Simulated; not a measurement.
**Geometry relaxation, with input and output: C2H8AlClSi (part 1 of 2)**

System: C2H8AlClSi.
Method: RKS PBE/def2-SVP.

It belongs to a series of runs on one base structure; here: end point B relaxed. Figures and captions count atoms from 1; the log counts them from 0 in places.

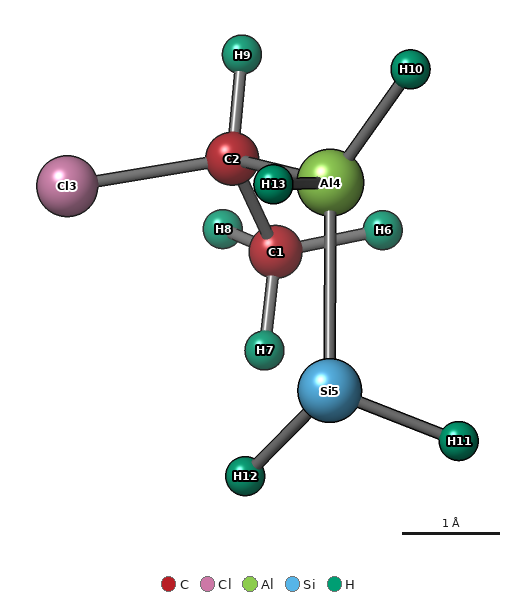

*The input geometry (ball-and-stick view, seen at an oblique angle; atoms are numbered from 1 in the order of the input). Sticks mark near contacts.*

Bond lengths as drawn: Al–C 2.05 Å, Al–H 1.54 Å, Al–Si 2.37 Å, C–C 1.49 Å, C–Cl 1.76 Å, C–H 1.06 to 1.16 Å and H–Si 1.44 to 1.47 Å.

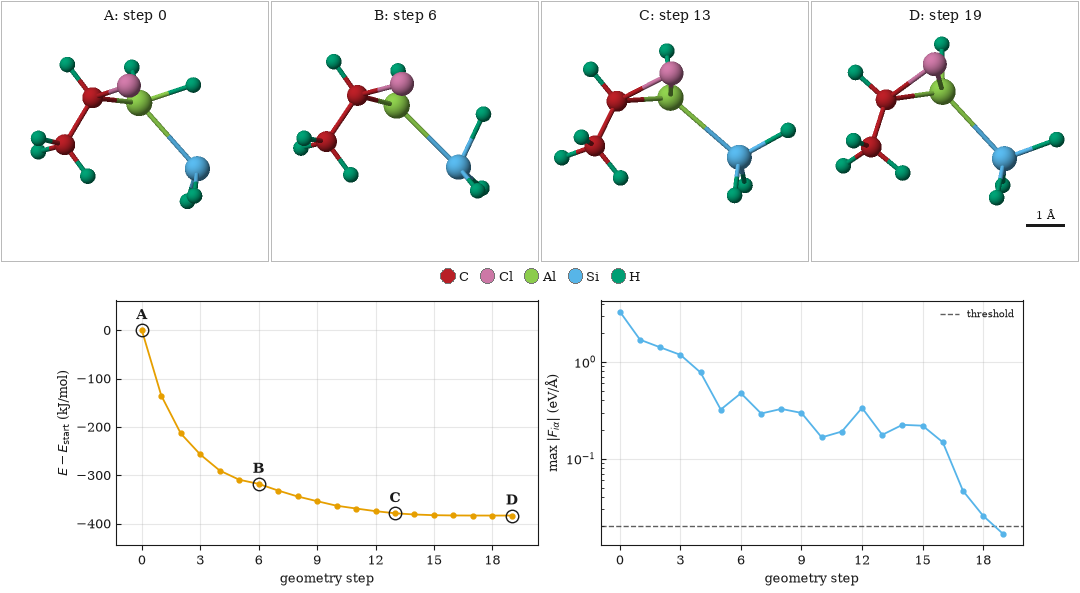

*Frames of the relaxation (ball-and-stick view, seen at a tilt) above the curves, on which the letters mark them (the first geometry is step 0 here and step 1 in the log).*

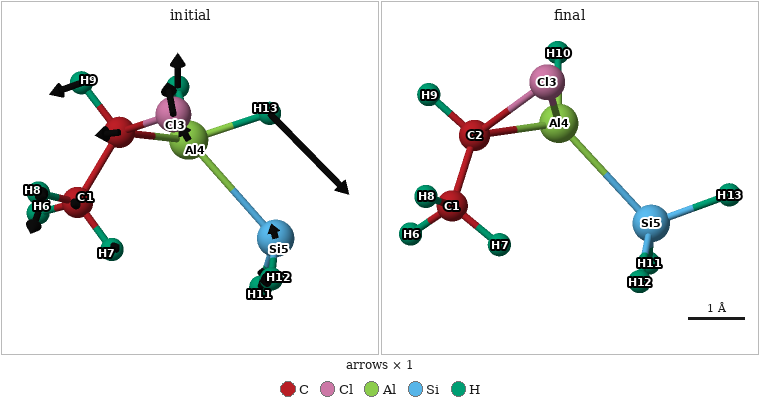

*Before (left) and after (right) the relaxation, at one scale (ball-and-stick view, seen at a tilt). The black arrows give the displacements, at true length.*

Over 19 geometry steps the energy falls by 383.4 kJ/mol. Largest force component: 3.3 eV/Å at the start, 0.017 eV/Å at the end. The atom that moves furthest after the best rigid fit is H13 (2.07 Å). By element the largest moves are H 2.07 Å, Cl 0.88 Å, C 0.53 Å, Al 0.36 Å, Si 0.28 Å. Among the contacts that change: Al4–H13 1.540 → 3.337 Å, Si5–H13 2.259 → 1.510 Å, Cl3–Al4 3.091 → 2.460 Å, C2–Cl3 1.758 → 1.941 Å. New bonds form: Si5–H13 (2.26 → 1.51 Å). Bonds break: Al4–H13 (1.54 → 3.34 Å). Among the angles that change: Cl3–C2–Al4 108.3° → 77.3°, C1–C2–Al4 112.0° → 126.3°, Al4–C2–H9 108.9° → 117.2°. (Atoms are counted from 1 in the order of the input.)

The input and output of the run follow.

## The input
```yaml
crystal:
  periodic: [false, false, false]
  atoms:
    - { symbol: C, position_ang: [-1.6779, 0.4783, 0.6274] }
    - { symbol: C, position_ang: [-0.343, 1.0826, 0.9021] }
    - { symbol: Cl, position_ang: [0.2537, 0.4163, 2.416] }
    - { symbol: Al, position_ang: [1.0136, 0.6484, -0.5715] }
    - { symbol: Si, position_ang: [1.3656, -1.63, -1.1057] }
    - { symbol: H, position_ang: [-2.1249, 0.9659, -0.3307] }
    - { symbol: H, position_ang: [-1.6616, -0.5817, 0.5315] }
    - { symbol: H, position_ang: [-2.3808, 0.8099, 1.4338] }
    - { symbol: H, position_ang: [-0.3942, 2.2076, 1.0346] }
    - { symbol: H, position_ang: [1.6619, 1.8041, -1.3645] }
    - { symbol: H, position_ang: [0.9699, -1.8849, -2.4619] }
    - { symbol: H, position_ang: [0.5923, -2.4701, -0.1734] }
    - { symbol: H, position_ang: [2.47658, 0.20243, -0.39146] }
basis:
  gaussian: { orbitals: def2-SVP }
hamiltonian:
  xc: pbe
relax:
  f_tol: 0.02
  max_steps: 50
```

Run as:
```bash
dft run input.yaml --threads 2 --pin off --max-ram 3072MiB --backend cpu --events-out ev --progress --plain --runs-dir out
```

## The program's output
```
The last accepted step is kept in [file] (removed where the run ends without a failure and the disk answers)
Engine: dft, x86_64-unknown-linux-gnu
Functional definition: PBE
  parameter kappa = 0.804
  parameter beta = 0.06672455060314922
  exchange = pbe_x(kappa = kappa, mu = beta*pi^2/3)
  correlation = pbe_c(beta = beta)
1364 factors; their error is unknown
mean field evaluation 1: about -29159.7098 eV, gradient 6.2e1 eV
mean field evaluation 2: about -29091.7530 eV, gradient 1.4e2 eV
mean field evaluation 4: about -29168.1569 eV, gradient 2.3e1 eV
mean field evaluation 8: about -29171.1927 eV, gradient 2.8e0 eV
mean field evaluation 16: about -29171.1621 eV, gradient 8.2e-2 eV
mean field evaluation 32: about -29167.6850 eV, gradient 2.5e1 eV
mean field -29171.16215745 eV, -1072.0204363625 hartree, gradient 1.3e-5 eV, S^2 0.000000; 4 other end points of the search recorded, 0 dependent functions left out
the calculation of the forces begins
reference -29171.16219907 eV, -1072.0204378920 hartree; 32, 32 occupied and 90, 90 virtual orbitals, 1364 factors
relax step   1: F+E_penalty+E_count = -29171.16215745 eV  Δ(F+E_penalty+E_count) = +0.000e0 eV  max|allowed force component| = 3.317e0 eV/Å  Δτ_max = 0.0000 Å  (96 SCF iters, accepted)
these checks for a lower state are left out or cut short: starts, cluster_reference, orbital_swaps, neighbouring_geometries, increment
1364 factors; their error is unknown
mean field -29172.56512981 eV, -1072.0719946455 hartree, gradient 1.2e-5 eV, S^2 0.000000; 0 other end points of the search recorded, 0 dependent functions left out
[... from here on the field's lines of each further geometry are left out, up to the last ...]
relax step   2: F+E_penalty+E_count = -29172.56512981 eV  Δ(F+E_penalty+E_count) = -1.403e0 eV  max|allowed force component| = 1.699e0 eV/Å  Δτ_max = 0.1950 Å  (36 SCF iters, accepted)
relax step   3: F+E_penalty+E_count = -29173.37593556 eV  Δ(F+E_penalty+E_count) = -8.108e-1 eV  max|allowed force component| = 1.416e0 eV/Å  Δτ_max = 0.1950 Å  (29 SCF iters, accepted)
relax step   4: F+E_penalty+E_count = -29173.82598112 eV  Δ(F+E_penalty+E_count) = -4.500e-1 eV  max|allowed force component| = 1.185e0 eV/Å  Δτ_max = 0.1935 Å  (28 SCF iters, accepted)
relax step   5: F+E_penalty+E_count = -29174.17115653 eV  Δ(F+E_penalty+E_count) = -3.452e-1 eV  max|allowed force component| = 7.781e-1 eV/Å  Δτ_max = 0.1950 Å  (28 SCF iters, accepted)
relax step   6: F+E_penalty+E_count = -29174.36757752 eV  Δ(F+E_penalty+E_count) = -1.964e-1 eV  max|allowed force component| = 3.219e-1 eV/Å  Δτ_max = 0.1949 Å  (29 SCF iters, accepted)
relax step   7: F+E_penalty+E_count = -29174.45689674 eV  Δ(F+E_penalty+E_count) = -8.932e-2 eV  max|allowed force component| = 4.749e-1 eV/Å  Δτ_max = 0.1999 Å  (29 SCF iters, accepted)
relax step   8: F+E_penalty+E_count = -29174.59951611 eV  Δ(F+E_penalty+E_count) = -1.426e-1 eV  max|allowed force component| = 2.929e-1 eV/Å  Δτ_max = 0.1947 Å  (29 SCF iters, accepted)
relax step   9: F+E_penalty+E_count = -29174.72638548 eV  Δ(F+E_penalty+E_count) = -1.269e-1 eV  max|allowed force component| = 3.268e-1 eV/Å  Δτ_max = 0.1974 Å  (27 SCF iters, accepted)
relax step  10: F+E_penalty+E_count = -29174.82745896 eV  Δ(F+E_penalty+E_count) = -1.011e-1 eV  max|allowed force component| = 2.970e-1 eV/Å  Δτ_max = 0.1955 Å  (27 SCF iters, accepted)
relax step  11: F+E_penalty+E_count = -29174.92462239 eV  Δ(F+E_penalty+E_count) = -9.716e-2 eV  max|allowed force component| = 1.659e-1 eV/Å  Δτ_max = 0.2000 Å  (29 SCF iters, accepted)
relax step  12: F+E_penalty+E_count = -29174.98452346 eV  Δ(F+E_penalty+E_count) = -5.990e-2 eV  max|allowed force component| = 1.907e-1 eV/Å  Δτ_max = 0.1952 Å  (29 SCF iters, accepted)
relax step  13: F+E_penalty+E_count = -29175.04131806 eV  Δ(F+E_penalty+E_count) = -5.679e-2 eV  max|allowed force component| = 3.351e-1 eV/Å  Δτ_max = 0.1968 Å  (29 SCF iters, accepted)
relax step  14: F+E_penalty+E_count = -29175.08626952 eV  Δ(F+E_penalty+E_count) = -4.495e-2 eV  max|allowed force component| = 1.763e-1 eV/Å  Δτ_max = 0.1932 Å  (29 SCF iters, accepted)
relax step  15: F+E_penalty+E_count = -29175.11277862 eV  Δ(F+E_penalty+E_count) = -2.651e-2 eV  max|allowed force component| = 2.237e-1 eV/Å  Δτ_max = 0.1811 Å  (30 SCF iters, accepted)
relax step  16: F+E_penalty+E_count = -29175.12755170 eV  Δ(F+E_penalty+E_count) = -1.477e-2 eV  max|allowed force component| = 2.191e-1 eV/Å  Δτ_max = 0.1085 Å  (28 SCF iters, accepted)
relax step  17: F+E_penalty+E_count = -29175.13322296 eV  Δ(F+E_penalty+E_count) = -5.671e-3 eV  max|allowed force component| = 1.478e-1 eV/Å  Δτ_max = 0.0888 Å  (29 SCF iters, accepted)
relax step  18: F+E_penalty+E_count = -29175.13507817 eV  Δ(F+E_penalty+E_count) = -1.855e-3 eV  max|allowed force component| = 4.651e-2 eV/Å  Δτ_max = 0.0354 Å  (31 SCF iters, accepted)
relax step  19: F+E_penalty+E_count = -29175.13548404 eV  Δ(F+E_penalty+E_count) = -4.059e-4 eV  max|allowed force component| = 2.563e-2 eV/Å  Δτ_max = 0.0451 Å  (30 SCF iters, accepted)
the calculation of the forces begins
reference -29175.13565136 eV, -1072.1664595704 hartree; 32, 32 occupied and 90, 90 virtual orbitals, 1364 factors
relax step  20: F+E_penalty+E_count = -29175.13560701 eV  Δ(F+E_penalty+E_count) = -1.230e-4 eV  max|allowed force component| = 1.656e-2 eV/Å  Δτ_max = 0.0094 Å  (32 SCF iters, accepted)
1364 factors; their error is unknown
mean field evaluation 192: about -29175.1356 eV, gradient 4.5e-3 eV
mean field -29175.13560701 eV, -1072.1664579403 hartree, gradient 2.0e-5 eV, S^2 0.000000; 1 other end points of the search recorded, 0 dependent functions left out
the calculation of the forces begins
reference -29175.13565136 eV, -1072.1664595704 hartree; 32, 32 occupied and 90, 90 virtual orbitals, 1364 factors
Total energy: -29175.13565136 eV, -1072.1664595704 hartree
Atom 0 at    -1.834421     0.476021     0.759239 Å, force     0.011166    -0.002209     0.002965 eV/Å
Atom 1 at    -0.649232     1.386151     0.562798 Å, force     0.016564    -0.002323    -0.011544 eV/Å
Atom 2 at     0.639150     1.119262     1.989341 Å, force    -0.012162     0.003939    -0.009006 eV/Å
Atom 3 at     1.023092     0.950678    -0.434569 Å, force    -0.005593    -0.002389     0.005075 eV/Å
Atom 4 at     1.432615    -1.406261    -1.005375 Å, force     0.002759     0.004600     0.001743 eV/Å
Atom 5 at    -2.539866     0.670838    -0.078546 Å, force    -0.003067     0.000031    -0.001407 eV/Å
Atom 6 at    -1.557201    -0.596143     0.714085 Å, force    -0.004488    -0.001477     0.002524 eV/Å
Atom 7 at    -2.384578     0.663109     1.705548 Å, force    -0.002634    -0.001033     0.000899 eV/Å
Atom 8 at    -0.904334     2.457848     0.679874 Å, force     0.003058     0.003153     0.008168 eV/Å
Atom 9 at     1.940867     2.173002    -0.908673 Å, force    -0.002759    -0.000627     0.002064 eV/Å
Atom 10 at     1.361849    -1.633497    -2.498052 Å, force    -0.000248    -0.000482    -0.000071 eV/Å
Atom 11 at     0.424436    -2.339850    -0.377234 Å, force     0.000025    -0.000945     0.000669 eV/Å
Atom 12 at     2.798803    -1.872328    -0.562195 Å, force    -0.002621    -0.000239    -0.002078 eV/Å
Dipole moment:    -0.449063     0.171585     0.060209 e Å
```

## Trajectory as extended XYZ (Å, eV, eV/Å), 20 frames, from step=1 to step=20
```
13
Properties=species:S:1:pos:R:3:forces:R:3 step=1 energy=-29171.16216
C    -1.6779    0.4783    0.6274   -1.7532   2.9005  -0.9138
C    -0.3430    1.0826    0.9021    0.9559   1.1006  -1.3669
Cl    0.2537    0.4163    2.4160    0.7920  -0.5349   1.4312
Al    1.0136    0.6484   -0.5715   -3.3171   0.2275   0.6521
Si    1.3656   -1.6300   -1.1057   -1.2737   1.9794   1.0223
H    -2.1249    0.9659   -0.3307    0.5281  -0.8019   0.9397
H    -1.6616   -0.5817    0.5315   -0.0247  -1.5198  -0.1536
H    -2.3808    0.8099    1.4338   -0.0454  -0.4947  -0.0830
H    -0.3942    2.2076    1.0346   -0.1375  -0.6977  -0.0580
H     1.6619    1.8041   -1.3645    0.4381   0.7558  -0.6653
H     0.9699   -1.8849   -2.4619    0.8359  -0.5246  -1.5549
H     0.5923   -2.4701   -0.1734    0.4813  -0.5883   0.6824
H     2.4766    0.2024   -0.3915    2.5205  -1.8020   0.0676
13
Properties=species:S:1:pos:R:3:forces:R:3 step=2 energy=-29172.56513
C    -1.7023    0.5166    0.6274   -0.7536   0.9244  -0.2937
C    -0.3403    1.0985    0.9143    0.3382   0.5986  -0.7496
Cl    0.2887    0.4150    2.4414    0.3948  -0.2963   0.8074
Al    0.9640    0.7047   -0.5572   -1.1328   0.9616   0.1809
Si    1.2095   -1.5139   -1.0922   -1.3926   0.9674  -0.1524
H    -2.1255    0.9588   -0.3232    0.2146  -0.2789   0.3926
H    -1.6716   -0.5734    0.5220   -0.0414  -0.4216  -0.0458
H    -2.4120    0.7927    1.4411   -0.0546  -0.2159  -0.0496
H    -0.4023    2.2058    1.0484   -0.0571  -0.2039   0.1231
H     1.6738    1.8456   -1.4028   -0.0174   0.2281  -0.3235
H     1.1074   -1.9323   -2.5418    0.9837  -0.3650   0.1525
H     0.6533   -2.5218   -0.1113    0.7545  -0.1999  -0.0159
H     2.5084    0.0524   -0.4199    0.7636  -1.6986  -0.0261
13
Properties=species:S:1:pos:R:3:forces:R:3 step=3 energy=-29173.37594
C    -1.7147    0.5402    0.6287   -0.0927  -0.0498   0.1340
C    -0.3387    1.1205    0.9220   -0.0999   0.2423  -0.1901
Cl    0.3040    0.4108    2.4615    0.1975  -0.0888   0.3036
Al    0.9378    0.7928   -0.5498   -0.1123   1.0530  -0.0577
Si    1.0602   -1.3970   -1.1020   -0.3134  -0.8596  -0.6015
H    -2.1238    0.9557   -0.3158   -0.0283   0.0390  -0.0525
H    -1.6736   -0.5666    0.5198   -0.0215   0.1136  -0.0008
H    -2.4278    0.7820    1.4451   -0.0688  -0.0509  -0.0088
H    -0.4116    2.2144    1.0743   -0.0669   0.1131   0.2445
H     1.6679    1.8875   -1.4518   -0.1371   0.1300  -0.1177
H     1.2340   -1.9945   -2.5453    0.5775   0.2531   0.9526
H     0.7472   -2.5555   -0.1139    0.5667   0.5212  -0.3816
H     2.4901   -0.1416   -0.4266   -0.4008  -1.4163  -0.2240
13
Properties=species:S:1:pos:R:3:forces:R:3 step=4 energy=-29173.82598
C    -1.7191    0.5490    0.6336    0.0320  -0.0988   0.1223
C    -0.3425    1.1393    0.9278   -0.1366   0.1717  -0.0387
Cl    0.3182    0.4138    2.4668    0.1372  -0.0215   0.1065
Al    0.9328    0.8407   -0.5547   -0.2206   0.4784  -0.1592
Si    1.0275   -1.3799   -1.1197    0.1253  -0.5349  -0.2897
H    -2.1267    0.9599   -0.3132   -0.0393   0.0628  -0.0479
H    -1.6721   -0.5576    0.5198    0.0142   0.1384  -0.0021
H    -2.4378    0.7777    1.4478   -0.0517  -0.0008   0.0115
H    -0.4249    2.2290    1.1042   -0.0720   0.1066   0.2273
H     1.6546    1.9200   -1.4740   -0.0348   0.1226  -0.0390
H     1.3223   -1.9934   -2.5145    0.4234   0.2794   0.7205
H     0.8050   -2.5331   -0.1194    0.3463   0.4809  -0.2988
H     2.4140   -0.3167   -0.4584   -0.5237  -1.1848  -0.3126
13
Properties=species:S:1:pos:R:3:forces:R:3 step=5 energy=-29174.17116
C    -1.7237    0.5562    0.6413    0.0281   0.0023   0.0699
C    -0.3519    1.1607    0.9333   -0.0823   0.1438   0.0302
Cl    0.3372    0.4186    2.4639    0.0942   0.0231  -0.0522
Al    0.9014    0.8699   -0.5779   -0.3668   0.1006  -0.1504
Si    1.0280   -1.3795   -1.1323    0.1672  -0.1313  -0.0694
H    -2.1323    0.9658   -0.3085   -0.0318   0.0455   0.0172
H    -1.6670   -0.5470    0.5208    0.0312   0.0756  -0.0012
H    -2.4472    0.7760    1.4533   -0.0467   0.0054   0.0205
H    -0.4419    2.2463    1.1373   -0.0672   0.0507   0.1721
H     1.6585    1.9415   -1.4742    0.0366   0.1083  -0.0013
H     1.4108   -1.9765   -2.4736    0.3383   0.1449   0.2671
H     0.8484   -2.4986   -0.1249    0.1131   0.2091  -0.0870
H     2.3309   -0.4846   -0.5122   -0.2138  -0.7781  -0.2153
```

Timing: the PBE/def2-SVP relaxation behind this (13 atoms in its input) took 50 s of wall time on 2 threads of AMD EPYC 7B13 (Zen 3), with a peak memory of 0.2 GiB. The host was shared, and the program was a development build.
